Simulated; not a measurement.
# CuAu/LiF/CuAu, plane by plane

A film of LiF between CuAu on both sides, with empty space beyond the electrodes. The atoms were relaxed with PBE.

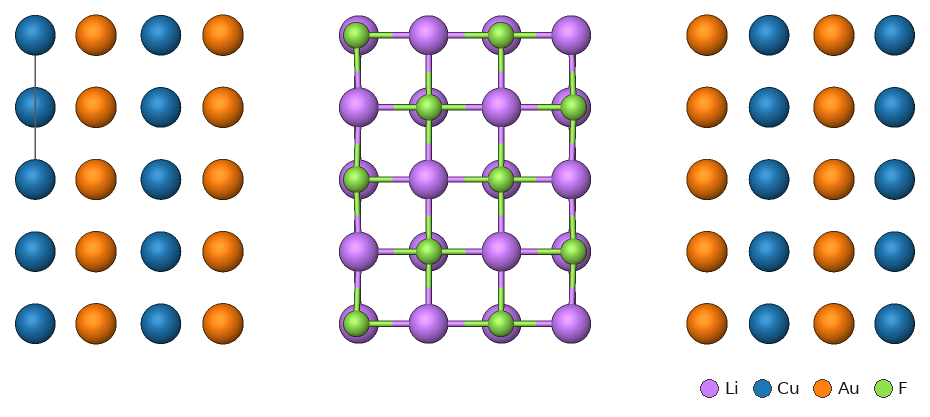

LiF has the rock-salt structure here. Left to right the picture shows four planes of CuAu, four planes that hold Li and F, and four planes of CuAu. From its first to its last plane the LiF film measures 6.06 Å. On both sides the electrode's nearest plane stands 3.80 Å away.

| plane | atoms | distance to the next (Å) |
| --- | --- | --- |
| 1 | 2 Cu | 1.71 |
| 2 | 2 Au | 1.83 |
| 3 | 2 Cu | 1.75 |
| 4 | 2 Au | 3.80 |
| 5 | 2 F and 2 Li | 2.01 |
| 6 | 2 F and 2 Li | 2.04 |
| 7 | 2 F and 2 Li | 2.01 |
| 8 | 2 F and 2 Li | 3.80 |
| 9 | 2 Au | 1.75 |
| 10 | 2 Cu | 1.83 |
| 11 | 2 Au | 1.71 |
| 12 | 2 Cu |  |

Run time: 7.1 s on 1 × NVIDIA GB200 with 8 threads of Arm Neoverse V2, shared host (relaxation of atoms, PBE, LiCuAuF, 32 atoms, k-mesh 6×6×1, cutoff 420 eV).
